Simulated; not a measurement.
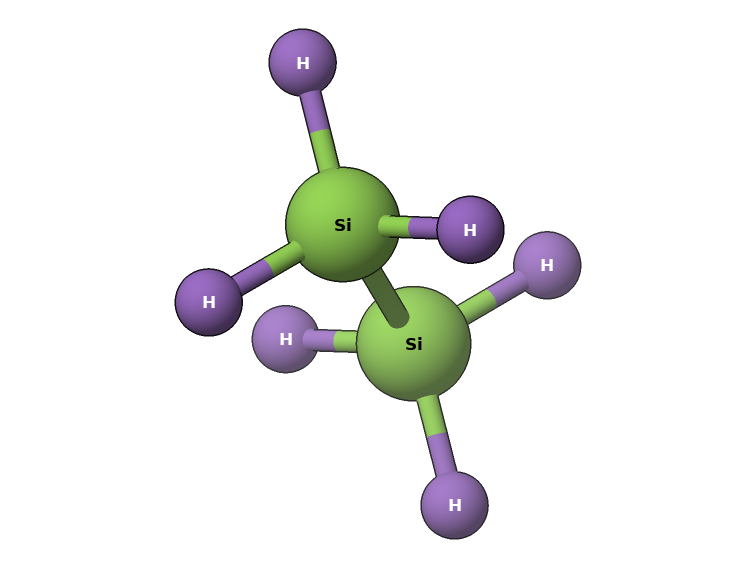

Ball-and-stick drawing of a structure.

Identify the structure.

Formula Si2H6. The point group is D3d. Coordination: 2 Si tetrahedral.

The parts below concern this one geometry. Atoms keep their numbers from picture to picture. The geometry was computed by an optimisation with PBE0-D4/def2-TZVP.

### Geometry

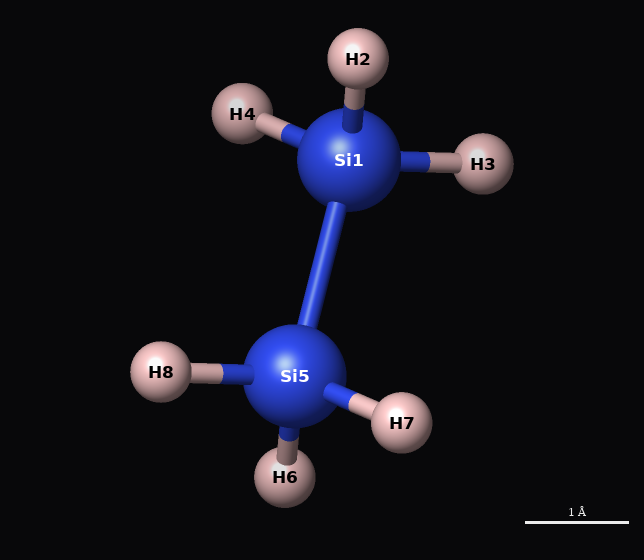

Numbered structure.

Which atoms are bonded, and how long are the bonds?

```json
{"bond": "Si1–H2", "length (Å)": "1.488"}
{"bond": "Si1–H3", "length (Å)": "1.488"}
{"bond": "Si1–H4", "length (Å)": "1.488"}
{"bond": "Si1–Si5", "length (Å)": "2.339"}
{"bond": "Si5–H6", "length (Å)": "1.488"}
{"bond": "Si5–H7", "length (Å)": "1.488"}
{"bond": "Si5–H8", "length (Å)": "1.488"}
```

### Charges

The questions are on Mulliken charges. Method: RKS PBE0-D4/def2-TZVP.

Give the Mulliken charges atom by atom.

```
atom  value (e)
 Si1       0.03
  H2      −0.01
  H3      −0.01
  H4      −0.01
 Si5       0.03
  H6      −0.01
  H7      −0.01
  H8      −0.01
```

### Thermal motion

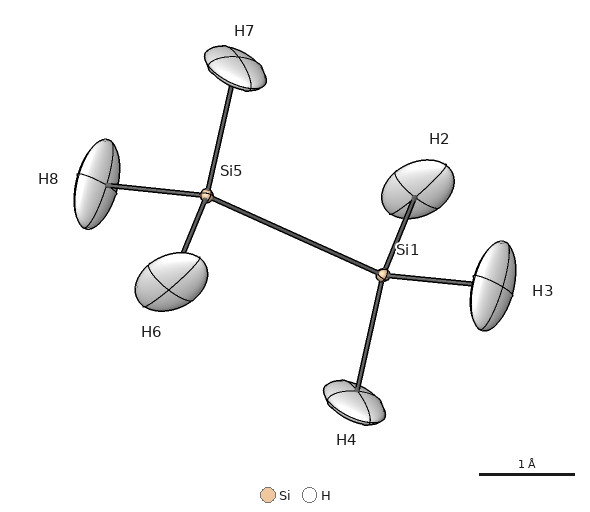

Displacement ellipsoids at the 50 % level, from the internal vibrations of the free molecule (harmonic, no overall translation or rotation; no half-axis is drawn under 0.075 Å). Vibrations computed with RKS PBE0-D4/def2-TZVP. Temperature: 400 K.

List U_eq and the three principal root-mean-square amplitudes for each kind of atom.

```json
{"atom": "Si1, Si5", "U_eq (Å²)": "0.00045", "rms amplitudes (Å)": "0.013, 0.013, 0.032"}
{"atom": "H2, H3, H4, H6…", "U_eq (Å²)": "0.0496", "rms amplitudes (Å)": "0.086, 0.201, 0.318"}
```

### Electronic properties

Properties computed with RKS PBE0-D4/def2-TZVPP.

What does the calculation give?

- HOMO energy (Kohn–Sham orbital): −8.39 eV
- LUMO energy (Kohn–Sham orbital): 0.29 eV
- HOMO–LUMO gap: 8.68 eV
- dispersion correction: −10.6 kJ/mol

Mulliken values depend strongly on the basis set and can even reverse the polarity of a bond.

Wall times with 8 atoms in the input: PBE0-D4/def2-TZVPP, 0.9 s; PBE0-D4/def2-TZVP relaxation, 11 s; PBE0-D4/def2-TZVP vibrational analysis, 24 s. They ran on 4 threads of Intel Xeon Platinum 8175M. Launch command: `dft run in.yaml --threads 4 --pin off --events-out ev --progress --plain --max-ram 9574MiB`. This isn't a like-for-like benchmark. The hosts were shared, and the program was a development build.
